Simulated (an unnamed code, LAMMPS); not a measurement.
# A ladder of settings on amorphous Hg33S25Se8 (66 atoms), part 3 of 3

Aim: see how far forces, energy and pressure of amorphous Hg33S25Se8 (66 atoms) move when the settings change, and what each change costs. A setting counts as converged where the r.m.s. difference of forces stays under 1 % of the r.m.s. force.

unnamed code; Kohn-Sham DFT, PBE, PAW (set soft_2), plane waves.

The cell: 33 Hg, 25 S and 8 Se. The quench rate of 300 K/ps is orders of magnitude faster than experiment. The network of bonds at the start is that of the classical potential that made the cell. The Brillouin zone is sampled at Γ only, in a cell whose shortest periodic width is 12 Å. The levels lack spin–orbit coupling.

So far. Step 8 (Functional PBEsol): Forces differ from the reference by 60 meV/Å r.m.s., 15 % of their size; the pressure by -3.2 GPa. Step 9 (Own harder PAW set (690 eV)): Forces differ from the reference by 1.5 meV/Å r.m.s., 0.39 % of their size. It took 89 s and 14 cycles; the reference's time can't be set against it, since the two runs asked for unlike analyses.

## (10) Other settings

Changed here: scf.occupations.method = "methfessel_paxton" and scf.occupations.width = 0.2.

This step: Kohn-Sham DFT, PBE, PAW (set soft_2), plane waves (unnamed code).

Input file input.yaml:

```yaml
crystal:
  lattice:
    - [12.034, 0.0, 0.0]
    - [0.0, 12.034, 0.0]
    - [0.0, 0.0, 12.034]
  atoms:
    [... the 66 atom lines of step 3 ...]
kpoints:
  mp_grid: { grid: [1, 1, 1] }
hamiltonian:
  xc: pbe
scf:
  occupations: { method: methfessel_paxton, width: 0.2 }
output:
  forces: true
  stress: true
  populations: true
  dos:
    method: { smearing: { sigma: 0.08 } }
    de: 0.1
    projected: { site_lists: { Hg: [Hg], S: [S], Se: [Se] } }
  eigenvalues: true
```

Started as:

```bash
$ dft run input.yaml --threads 4 --pin off --max-ram 8192MiB --backend cpu --events-out ev --progress --plain --runs-dir out
```

Numbers of over 12 decimals in the logs are rounded to 6 here.

The program printed:

```text
[...]
Crystal: 66 atoms, lattice volume = 1742.730 Å³
Basis set: ecut = 420 eV, 34049 PW (Γ), exchange–correlation on 162×162×162 points (8 copies of the dense FFT grid, shifted against one another)
Bands: 563, of which v1, the nominal top of the filled ones, is band 469 counted from 1 (468 counted from 0)
Symmetry: 1 space group operations
[...]
k-points: 1
[...]
SCF iter   1: F=—  HF=-522134.674206 eV  |F-HF|=—  |Δ(HF+E_count)|=         —  Δρ=4.30e-3  dr2=8.83e-1  ethr=1.77e-3  ⟨swp⟩=6.0  Hψ=1904  notcnv=0  defer=3
[...]
SCF iter  12: F=-522134.590163 eV  HF=-522134.590163 eV  |F-HF|=5.70e-8  |Δ(HF+E_count)|=   4.70e-8  S|Δr|=    0.00e0  Δρ=1.33e-6  dr2=7.14e-8  ethr=1.07e-11  ⟨swp⟩=12.0  Hψ=2554  notcnv=0
SCF 1 converged in 12 iterations: F = -522134.590163 eV  dr2 = 7.14e-8
[...]
SCF converged after 12 iterations
[...]
Free energy (F): -522134.590163 eV
[...]
Internal energy: -522134.566111 eV  (E = F + TS)
E sigma→0 (E₀):  -522134.584150 eV
Entropy (-TS):   -0.024051 eV (-0.364 meV/atom)
Fermi energy:    8.455936 eV
Step filling:    the computed levels leave a gap of 0.0660 eV = 0.3 smearing widths at the electron count; against every level under it full and every level over it empty, smearing changes F+E_penalty+E_count by +4.851 meV and its σ→0 estimate by +10.863 meV
[...]
--- Forces (eV/Å), atoms counted from 1 ---
  atom   1  Hg    -0.49240662     0.57404419     0.17563268
  atom   2  Hg     0.48628950     0.05691952     0.40912357
  atom   3  Hg    -0.35868499     0.10622945     0.78880821
  atom   4  Hg     0.37204037    -0.09728675    -0.60158191
  atom   5  Hg     0.04311855    -0.08633692     0.17201564
  atom   6  Hg    -0.25694927    -0.09115958    -0.55290624
  atom   7  Hg     0.02504847     0.00469965     0.01001006
  atom   8  Hg    -0.10614775     0.46688656    -0.07349333
  atom   9  Hg     0.24915988    -0.42448939     0.28204126
  atom  10  Hg    -0.72340450    -0.31172774     0.10930431
  atom  11  Hg    -0.15702879    -0.45093647    -0.77203174
  atom  12  Hg    -0.25959777     0.33028353     0.13205908
  atom  13  Hg     0.80768585    -0.12480236     0.00531364
  atom  14  Hg    -0.03195190    -0.49858276    -0.17978596
[...]
atom  65  Se    -0.13348987     0.62928892     0.06660163
  atom  66  Se     0.02998857    -0.33693478    -0.20585872
  max |Σ_I F_I| component: 2.13e-5 eV/Å
--- Stress (GPa, compression-positive) ---
        1.905824       0.340168       0.523307
        0.340168       0.538061       0.426066
        0.523307       0.426066       1.292950
  P = ⅓ Tr σ = 1.2456 GPa (12.456 kbar)
--- Band table (eV) ---
[...]
--- Löwdin populations: 66 sites ---
  site symbol       q [e]
     0     Hg     19.2219
     1     Hg     18.9934
     2     Hg     19.1244
[...]
65     Se     16.5349
  spilling = 0.007690 (of n_electrons = 938.000000)
```

Wall time 37 s (4 threads of Arm Neoverse V2, shared host); peak memory 2.7 GiB.

Forces differ from the reference by 19 meV/Å r.m.s., 4.9 % of their size, over a tolerance of 1 %; the energy by +0.20 meV/atom.

## (11) What each setting buys

Differences are against the plane-wave reference (Kohn-Sham DFT, PBE, PAW (set soft_2), plane waves), whose r.m.s. force component is 0.391 eV/Å. Energies are set beside the reference only for runs with its functional, potentials and electron count. The program adds a Pulay correction for the finite basis to its stress, so pressure follows the cutoff otherwise than in a code without one. Times are for 4 threads of Arm Neoverse V2, shared host. The reference's time includes ELF and grids, which some other runs skip.

```tsv
run	Δ force, r.m.s. (meV/Å)	share of r.m.s. force (%)	Δ energy (meV/atom)	Δ pressure (GPa)	cycles	time	host memory (GiB)
reference	-	-	-	-	13	44 s	2.7
support functions low	0.808	0.207	-1.48	0.0126	16	3.1 min	3.1
cutoff 500 eV	0.192	0.0493	-1.05	-0.0026	13	46 s	3.4
functional revPBE	17.9	4.57	-	1.51	13	39 s	2.7
accuracy high	0.007	0.0018	0	0	16	44 s	2.9
functional PBEsol	60.0	15.4	-	-3.24	13	38 s	2.7
own harder PAW set (690 eV)	1.52	0.390	-	0.0186	14	89 s	5.5
scf.occupations.method = "methfessel_paxton" and scf.occupations.width = 0.2	19.2	4.91	0.198	8.0e-4	12	37 s	2.7
```

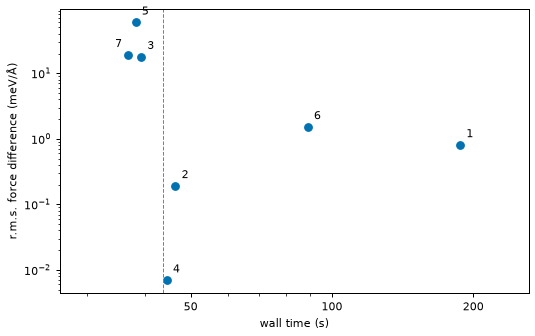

Force difference from the reference against wall time; the dashed line marks the reference's time. Points: 1 support functions low; 2 cutoff 500 eV; 3 functional revPBE; 4 accuracy high; 5 functional PBEsol; 6 own harder PAW set (690 eV); 7 scf.occupations.method = "methfessel_paxton" and scf.occupations.width = 0.2.

## (12) The reference in detail

The comparisons rest on this run, so its electronic structure is set out here.

Neighbours are counted within 3.02 Å (Hg-S), 3.08 Å (Hg-Se).

Length of the force by element and coordination:

```tsv
element	coordination	atoms	mean length of the force (eV/Å)	spread	least	most
Hg	all	33	0.567	0.233	0.0115	1.10
Hg	3	19	0.582	0.261	0.0115	1.10
Hg	4	14	0.546	0.188	0.211	0.902
S	all	25	0.756	0.217	0.433	1.25
S	1	1	0.618	0	0.618	0.618
S	2	2	0.702	0.107	0.594	0.809
S	3	11	0.878	0.188	0.652	1.25
S	4	10	0.651	0.216	0.433	1.08
S	5	1	0.703	0	0.703	0.703
Se	all	8	0.507	0.187	0.223	0.770
Se	3	3	0.606	0.156	0.397	0.770
Se	4	4	0.386	0.146	0.223	0.573
Se	5	1	0.692	0	0.692	0.692
```

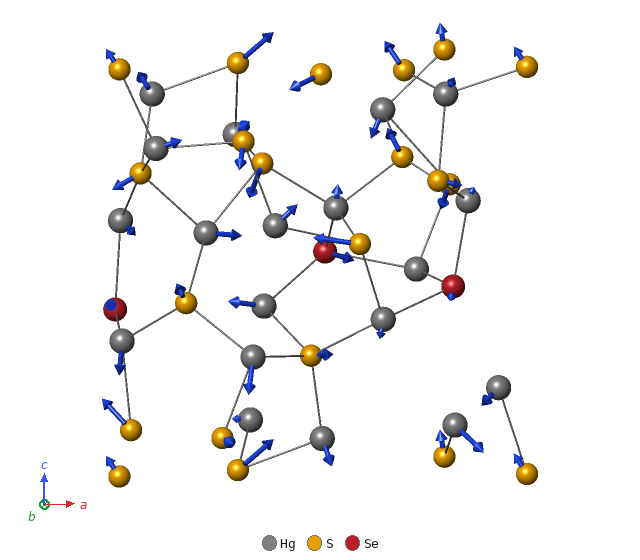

Forces as arrows; the longest in the cell is 1.25 eV/Å. Drawn is a slice 7 Å thick, seen along the normal of the ac plane. Bonds to atoms that aren't drawn are left out.

States in the cell by windows of 1 eV, zero at the Fermi level; the larger projections on atomic orbitals stand beside the total:

```tsv
from (eV)	to (eV)	total	Hg d	S p	Hg s	Se p
-10	-8	0.0	0.0	0.0	0.0	0.0
-8	-7	85.9	72.1	7.7	2.6	3.2
-7	-6	238.6	223.2	7.8	3.1	2.2
-6	-5	22.3	9.9	3.9	5.5	1.9
-5	-4	37.4	6.9	12.3	11.9	4.0
-4	-3	24.4	2.7	12.1	3.5	4.6
-3	-2	44.2	4.2	26.4	2.2	8.8
-2	-1	45.7	4.1	28.6	1.9	8.6
-1	0	29.2	1.6	18.9	2.8	3.9
0	1	24.7	0.6	11.0	6.7	3.7
1	2	24.7	0.4	8.1	10.0	2.8
2	3	17.3	0.1	5.0	7.0	1.5
3	4	19.6	0.1	1.4	1.4	0.5
4	5	32.8	0.1	1.4	1.0	0.4
```

Between -26 and -10 eV lie 66 more states.

The stored curve holds about 594 of the 938 electrons; the rest, give or take the few that broadening carries across the Fermi level, lie in deeper levels below its range.

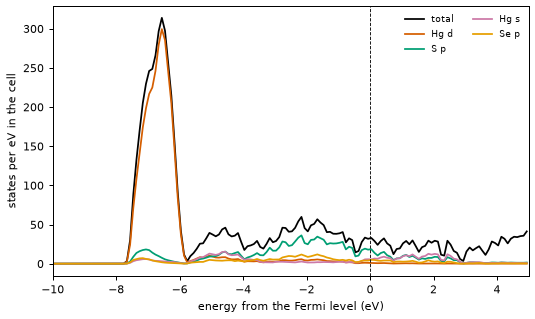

Total and projected density of states, with the broadening of the input.

The levels nearest the highest filled one (over half full), pooled over k-points and spins:

```tsv
level less the highest filled one (eV)	occupation
-0.367	2
-0.231	2
-0.192	2
-0.144	2
-0.0707	1.99
0	1.52
0.0507	0.466
0.106	0.021
0.183	0
0.246	0
0.361	0
0.425	0
```

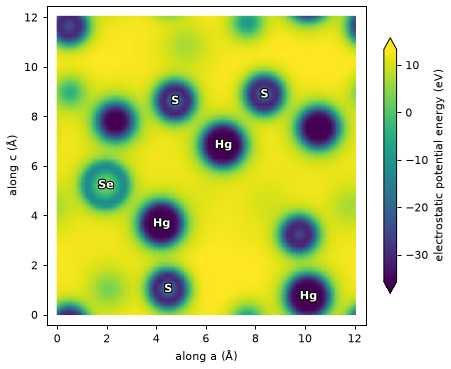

Electrostatic potential energy in the ac plane at fractional y = 0.850, with atoms of Hg and S and Se within 0.2 Å of it. With pseudopotentials it is smooth inside the atoms' cores, unlike the true potential. The map starts off the cell's origin, so that atoms lie inside it.

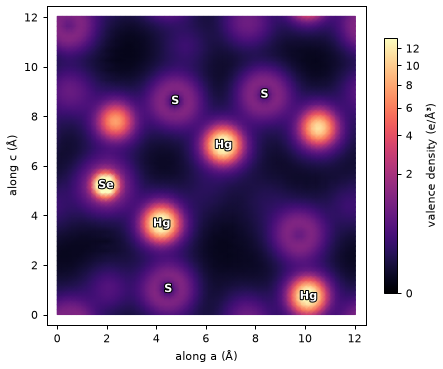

Valence density in the ac plane at fractional y = 0.850, with atoms of Hg and S and Se within 0.2 Å of it. It is the smooth field of the valence electrons, not physical close to the nuclei. The map starts off the cell's origin, so that atoms lie inside it. The colour scale is stretched toward low values.

Within 0.4 eV of the Fermi level the largest share is S p (59 % of the projected weight).

## (13) Local order

Bonds and neighbours are counted at the geometry of the runs.

Density 7.67 g/cm³, 26.41 Å³ an atom.

g(r), total and by pair (bins of 0.2 Å):

```tsv
r (Å)	total	Hg-Hg	Hg-S	Hg-Se	S-S	S-Se	Se-Se
2.50	2.14	0.00	5.50	0.40	0.00	0.00	0.00
2.70	2.65	0.00	4.10	8.63	0.00	0.51	0.00
2.90	0.57	0.00	0.50	1.61	1.03	0.42	0.00
3.10	0.86	0.53	0.60	0.26	2.79	0.00	4.59
3.30	0.55	0.94	0.23	0.73	1.00	0.00	0.00
3.50	0.55	1.46	0.07	0.22	0.55	0.29	1.70
3.70	0.65	1.40	0.37	0.00	0.83	0.51	0.00
3.90	1.11	1.93	0.73	1.23	0.87	0.90	0.00
4.10	1.60	2.58	0.69	0.31	2.91	2.47	1.30
4.30	1.79	1.52	1.41	2.11	2.41	2.65	2.31
4.50	1.27	1.38	1.03	1.15	1.52	0.86	6.40
4.70	0.91	0.87	0.99	0.84	0.70	0.94	1.94
4.90	0.88	0.59	1.23	0.77	0.37	1.30	0.00
5.10	0.76	0.63	1.03	0.31	0.60	0.94	0.00
5.30	0.74	0.68	0.89	0.66	0.79	0.37	0.00
5.50	0.60	0.68	0.55	0.62	0.59	0.46	1.46
5.70	0.97	0.82	1.06	0.97	1.15	0.65	1.33
5.90	0.97	0.66	1.14	1.51	0.84	0.60	1.25
```

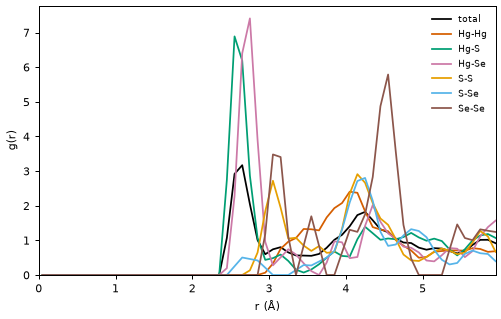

Pair distribution functions, lightly smoothed.

Bonds by pair of elements; cutoffs follow the first minimum of g(r), held within bounds set by covalent radii, and pairs that aren't listed don't count as bonded:

```tsv
pair A-B	cutoff (Å)	bonds	mean length (Å)	spread (Å)	shortest (Å)	B about A	A about B
Hg-S	3.02	83	2.63	0.098	2.50	2.52	3.32
Hg-Se	3.08	30	2.73	0.081	2.59	0.909	3.75
```

How many atoms have how many bonded neighbours:

```tsv
element	mean	1	2	3	4	5
Hg	3.42	0	0	19	14	0
S	3.32	1	2	11	10	1
Se	3.75	0	0	3	4	1
```

Rings of the network by King's shortest-path rule, up to 12 atoms, one path for each pair of neighbours; H, halogens, alkali and alkaline-earth atoms are left out, and the last column divides by all other atoms, bonded or not:

```tsv
ring size (atoms)	rings	per network atom
4	3	0.045
6	36	0.545
8	52	0.788
10	12	0.182
12	1	0.015
```

With the cutoffs above, 58 % of Hg atoms have 3, 44 % of S atoms have 3 and 50 % of Se atoms have 4 bonded neighbours. Rings of 8 atoms are the most common (50 % of those counted); sizes run from 4 to 12, where the search stops.

The surroundings of S37, which bears the longest force, nearest first, numbered as they follow in the input and with coordinates relative to it.

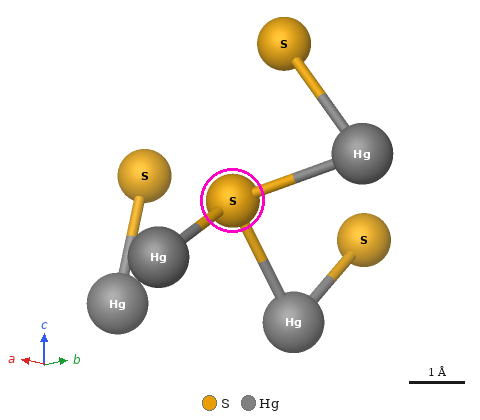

The atoms of the table, within 3.6 Å (arrows a, b, c point along x, y, z); some may hide others; the central atom is ringed.

```tsv
atom	x	y	z	distance (Å)	bonds	Fx	Fy	Fz (eV/Å)
S37	0.00	0.00	0.00	0.00	3	-0.25	0.85	-0.88
Hg31	2.19	0.21	-1.35	2.58	4	0.03	-0.12	0.42
Hg32	-1.66	-0.05	-2.04	2.63	3	0.74	0.10	-0.07
Hg9	-0.61	2.69	0.63	2.82	3	0.23	-0.43	0.28
S45	-0.68	0.65	2.92	3.06	3	0.86	0.40	0.68
Hg15	0.19	-2.72	-1.60	3.16	3	0.43	0.05	0.40
S36	-0.76	-2.94	0.91	3.17	3	-0.12	-0.46	-0.56
S44	-3.60	-0.12	-0.26	3.61	5	-0.60	-0.15	-0.33
```

The column of bonds counts only the pairs Hg-S within 3.02 Å, Hg-Se within 3.08 Å; other neighbours, such as metal atoms beside each other in a compound, aren't counted, and periodic images can show an atom twice.

## (14) What came out

| Quantity | Value |
| --- | --- |
| free energy per atom | -7911.1304 eV/atom |
| pressure | 1.245 GPa |
| r.m.s. force component | 0.3906 eV/Å |
| wall time of the 8 DFT runs | 8.8 min |

**Reading.** Tightening the reference moves its forces by 0.049 % with a cutoff of 500 eV and 0.0018 % with the preset high at the same cutoff, within the tolerance. No finished run tests a denser k-mesh on its own, so convergence there is open, and in a cell without a clear gap sampling can be the largest error. Of the other numerical variants, support functions low (0.21 %) stays within 1 % of the reference; scf.occupations.method = "methfessel_paxton" and scf.occupations.width = 0.2 (4.9 %) lies over 1 %. Among the changes of functional, dispersion, potentials or spin set against this reference, functional PBEsol moves the forces most, by 60 meV/Å r.m.s. (15 %). At 66 atoms the run with support functions low takes roughly 4.3 times the time of plane waves (whose run also made extra analyses, so the like-for-like ratio is larger), in 16 SCF cycles against 13. Differences between support functions and plane waves include what basis error the plane-wave run still has.

Counting bands leaves a spacing of only 0.051 eV (at Γ alone), which the smearing bridges: 2 levels are partly filled by over 2 %, so a gap, if any, is small at this level. With the cutoffs above, 58 % of Hg atoms have 3, 44 % of S atoms have 3 and 50 % of Se atoms have 4 bonded neighbours.

**Limits.** The geometry was minimised with a classical potential after classical dynamics and isn't relaxed at this level: its force components are 0.39 eV/Å r.m.s.

[Logs are printed without paths, hosts, clocks, repeated set-up lines and the standing remarks that a program may print on its own settings, such as how far it seeks lower states.]

[Hosts, paths, dates, database ids (printed as entryN), source tags and the programs' standing remarks are cut or masked in the printed files.]
